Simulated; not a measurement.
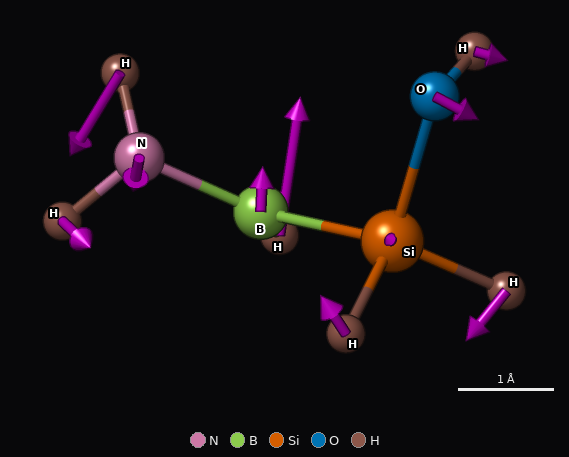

A relaxation of BSiNH6O (coarse preliminary run). The starting structure is drawn; purple arrows show the displacements, at their true length. The two geometries are superimposed by the best rigid fit.

Style: ball-and-stick. Shown at a tilt.

The start comes from a force field.

All numbers below come from RKS PBE-D4/def2-SVP.

Input file:
```yaml
crystal:
  periodic: [false, false, false]
  atoms:
    - {symbol: N, position_ang: [-0.769200, 1.573100, -0.104600]}
    - {symbol: B, position_ang: [-0.844100, 0.095700, -0.135300]}
    - {symbol: Si, position_ang: [0.634300, -0.897600, 0.555000]}
    - {symbol: O, position_ang: [2.160400, -0.479000, -0.308700]}
    - {symbol: H, position_ang: [-0.940500, 1.928700, -1.121200]}
    - {symbol: H, position_ang: [-1.661500, 1.944500, 0.413900]}
    - {symbol: H, position_ang: [-1.744900, -0.475200, -0.574900]}
    - {symbol: H, position_ang: [0.444000, -2.323400, 0.432000]}
    - {symbol: H, position_ang: [0.856600, -0.544700, 2.030000]}
    - {symbol: H, position_ang: [1.947900, -0.873300, -1.183200]}
basis:
  gaussian: {orbitals: def2-SVP}
hamiltonian: {xc: pbe, dispersion: d4}
relax: {f_tol: 0.03, max_steps: 200}
```

Run as
```bash
dft run in.yaml --threads 2 --pin off --events-out ev --progress --plain --max-ram 4352MiB
```

> Atoms of which element are displaced furthest, and by how much?

Hydrogen: up to 1.50 Å, against 0.58 Å for nitrogen.

> What did the optimiser do to the structure, and how much energy did it gain?

The largest move after the best rigid fit is that of H7, 1.50 Å. Largest moves by element: H 1.50 Å, N 0.58 Å, O 0.55 Å, B 0.49 Å, Si 0.12 Å. Among the contacts that change: B2–Si3 1.910 → 2.024 Å, Si3–O4 1.803 → 1.700 Å, N1–B2 1.480 → 1.396 Å, N1–H6 1.097 → 1.022 Å. Bond angles that change, for instance: B2–N1–H5 107.4° → 123.4°, B2–N1–H6 107.9° → 123.7°, Si3–O4–H10 98.6° → 112.6°. Among other motions, groups turn about B2–Si3 by about 75°, Si3–O4 by about 25°. After 19 accepted moves (20 points after the start) the energy has fallen by 49.4 kcal/mol. The largest force component goes from 3.2 to 0.018 eV/Å. The line search rejected the trial step at point 17 of the run, counted from 0.

Cost: a run of the calculation behind this (10 atoms in its input) took 22 s of wall time on 2 threads of AMD EPYC 9R14. The host was shared with other jobs. The program was a development build.
